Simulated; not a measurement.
```sh
dft run in.yaml --threads 8 --pin off --events-out ev --progress --plain --max-ram 19148MiB
```

```yaml
crystal:
  periodic: [false, false, false]
  atoms:
    - {symbol: B, position_ang: [-0.025782, -0.947354, -0.650933]}
    - {symbol: C, position_ang: [-1.538860, -0.800532, -0.236345]}
    - {symbol: C, position_ang: [1.026199, -1.653091, 0.274788]}
    - {symbol: O, position_ang: [0.427859, -0.464493, -1.843048]}
    - {symbol: H, position_ang: [-2.115498, -0.108727, -0.857823]}
    - {symbol: H, position_ang: [-1.641429, -0.487506, 0.806702]}
    - {symbol: H, position_ang: [-2.026021, -1.780895, -0.301130]}
    - {symbol: H, position_ang: [0.636834, -2.583176, 0.699400]}
    - {symbol: H, position_ang: [1.968512, -1.862096, -0.234428]}
    - {symbol: H, position_ang: [1.246712, -1.005060, 1.131782]}
    - {symbol: H, position_ang: [-0.257303, -0.026184, -2.354172]}
basis:
  gaussian: {orbitals: def2-TZVPP}
hamiltonian: {xc: {name: PBE-QIDH}}
```

Describe the molecule in this file.

It has 11 atoms: 2 carbon, 7 hydrogen, 1 boron and 1 oxygen (C₂H₇BO). Coordination: 1 B trigonal planar; 2 C tetrahedral; 1 O bent.

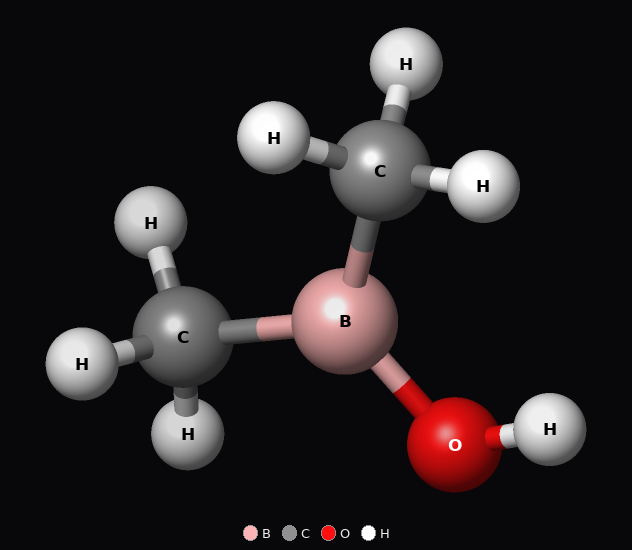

Run time: a run of the calculation behind this (11 atoms in its input) took 1.9 s (wall time) on 8 threads of Arm Neoverse V1. The host was shared, and the program was a development build.
